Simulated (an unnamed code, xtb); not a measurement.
Ligand exchange: C3H9B + C3H8O → C3H9BO + C3H8

Species: C3H9B `CBCC`, singlet; C3H8O (1-propanol) `CCCO`, singlet; C3H9BO `CCB(C)O`, singlet; C3H8 `CCC`, singlet. The partners trade H for OH: B–H and C–OH bonds give way to B–OH and C–H.

Shapes, held fixed at every level: PBE0-D4/def2-TZVP. Flexible molecules stand in one conformer, not always the lowest. Programs: unnamed code, xtb 6.7.1. The zero-point and thermal change to 298 K, harmonic and unscaled (PBE0-D4/def2-TZVP), is +6.1 kJ/mol.

```
               level                    kind  ΔH(298 K) (kJ/mol)  less CCSD(T)/CBS estimate
            GFN0-xTB          semi-empirical              -135.0                      +90.1
r2SCAN-D4/def2-TZVPP                meta-GGA              -226.3                       -1.2
 B3LYP-D4/def2-TZVPP           global hybrid              -222.7                       +2.4
  wB97M-V/def2-TZVPP  range-separated hybrid              -224.1                       +1.0
        MP2/def2-SVP     perturbation theory              -243.1                      -18.0
      MP2/def2-TZVPP     perturbation theory              -231.3                       -6.2
    CCSD(T)/def2-SVP   coupled cluster or CI              -236.7                      -11.6
  CCSD(T)/def2-TZVPP   coupled cluster or CI              -225.8                       -0.7
CCSD(T)/CBS estimate   coupled cluster or CI              -225.1                        0.0
```

The highest level, CCSD(T)/CBS estimate, gives ΔH(298 K) = -225.1 kJ/mol; the levels span -243.1 to -135.0. GFN0-xTB strays far from the other rows. The column of differences is taken from that level and isn't an error. No measured value is set beside it here. The CBS estimate extrapolates MP2 from def2-TZVPP and def2-QZVPP and adds CCSD(T) − MP2 in the triple-zeta set, cores frozen.

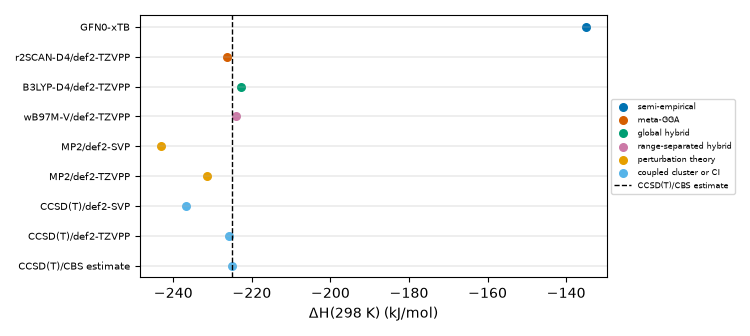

The values of the table, level by level.

Cost: CCSD(T)/def2-TZVPP single point in the unnamed code (4 runs, 11 to 14 atoms), 55 s to 5.4 min each on 2 to 4 threads. Each time covers all that its run computed. Some hosts were shared, and the unnamed code was a development build.
